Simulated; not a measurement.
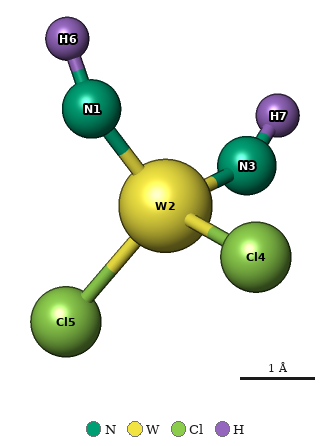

Fig. 1: The structure as given in the input (ball-and-stick view, seen at a tilt; atoms are numbered from 1 in the order of the input). Sticks mark near contacts. Bond lengths as drawn: Cl–W 2.28 Å, H–N 1.01 Å and N–W 1.74 Å.

Single-point calculation of WN2H2Cl2 (charge +1)

System: WN2H2Cl2, charge +1, multiplicity 2.
Method: UKS B3LYP5/def2-SVP.

The geometry comes from this level: PBE0-D4/def2-TZVP.

### Input
```yaml
crystal:
  periodic: [true, true, true]
  atoms:
    - {symbol: N, position_ang: [-0.887960, -1.163692, -0.413590]}
    - {symbol: W, position_ang: [0.460578, -0.117436, -0.088918]}
    - {symbol: N, position_ang: [-0.098432, 1.383785, 0.583782]}
    - {symbol: Cl, position_ang: [1.770703, -1.134407, 1.471678]}
    - {symbol: Cl, position_ang: [1.476533, 0.344725, -2.073947]}
    - {symbol: H, position_ang: [-1.864584, -1.415618, -0.437744]}
    - {symbol: H, position_ang: [-0.795538, 2.034543, 0.913039]}
basis:
  gaussian: {orbitals: def2-SVP, final_grid: {core_spheres: 20, valence_spheres: 16, degree: 47}}
total_charge: 1
magnetization: {spin_polarized: true, initial_magnetization: 1}
hamiltonian: {xc: {name: B3LYP5}}
output: {forces: true}
```

Command:
```bash
dft run in.yaml --threads 4 --pin off --events-out ev --progress --plain --max-ram 10444MiB
```

### The program's output
```
Error: YAML parse error: error: line 2 column 3: crystal: missing field `lattice` (a structure is typed as `lattice` and `atoms`, a molecule's as `atoms` in Å alone, or read from a run's directory, `checkpoint`)
 --> <input>:2:3
  |
1 | crystal:
2 |   periodic: [true, true, true]
  |   ^ crystal: missing field `lattice` (a structure is typed as `lattice` and `atoms`, a molecule's as `atoms` in Å alone, or read from a run's directory, `checkpoint`)
3 |   atoms:
4 |     - {symbol: N, position_ang: [-0.887960, -1.163692, -0.413590]}
  |
```

### What the run reported

| quantity | value |
| --- | --- |
| outcome | refused by the program |
| hardware | 4 threads of Arm Neoverse V1, 23 GiB of memory available, shared host |

### What went wrong

A setting was made wrong on purpose: periodic. The program refused the input: “YAML parse error: error: line 2 column 3: crystal: missing field `lattice` (a structure is typed as `lattice` and `atoms`, a molecule's as `atoms` in Å alone, or read from a run's directory, `checkpoint`) --> <input>:2:3 | 1 | crystal: 2 | periodic: [true, true, true] | ^ crystal: missing field `lattice` (a structure …”

Time and hardware: the run behind this (7 atoms in its input) lasted 0.05 s of wall time on 4 threads of Arm Neoverse V1. The machine was shared, so the time is rough. The program was a development build.
